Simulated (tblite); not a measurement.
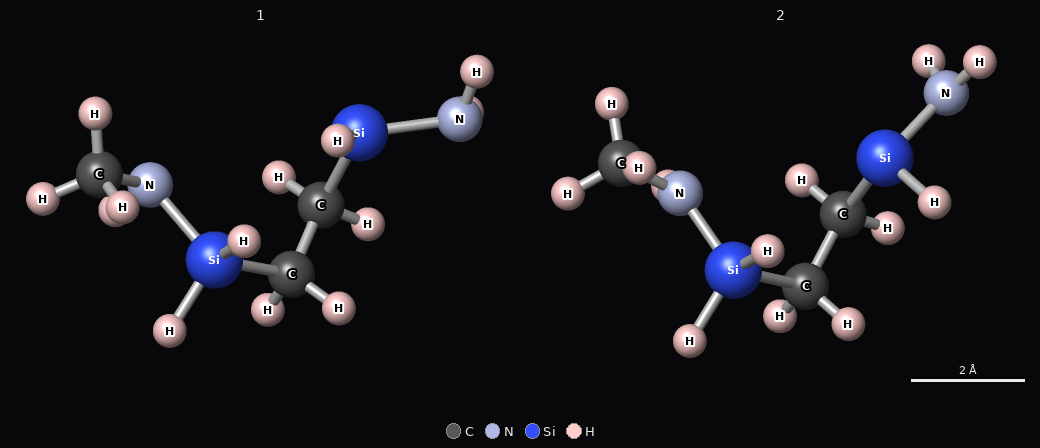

Two geometries of C3H13N2Si2 (multiplicity 2), drawn at one scale. One is the start of a relaxation, the other its converged end. The picture is a ball-and-stick view, seen at a tilt.

All numbers below come from GFN2-xTB geometry optimisation, gas phase (tblite 0.8.0). 

Q: Which of the two is the end point?

A: Structure 2 is the relaxed one. The atom that moves furthest after the best rigid fit is an H atom (1.75 Å). Largest moves by element: H 1.75 Å, N 0.76 Å, Si 0.61 Å, C 0.26 Å. Near-neighbour distances that change, for instance: Si–Si 3.491 → 3.370 Å, N–Si 1.811 → 1.718 Å, N–Si 1.809 → 1.741 Å, C–Si 1.840 → 1.894 Å. Among the angles between lasting bonds that change: C–N–Si 106.4° → 122.3°, Si–N–H 103.7° → 118.1°, Si–N–H 105.3° → 119.4°. Among other motions, groups turn about C–Si by about 55°. Over 198 geometry steps the energy falls by 26.8 kcal/mol.

Run time: the GFN2-xTB geometry optimisation behind this (20 atoms in its input) needed 2.5 s of wall time on one thread of Arm Neoverse N1, with a peak memory of 0.18 GiB. The host was shared with other jobs, which can slow a run.
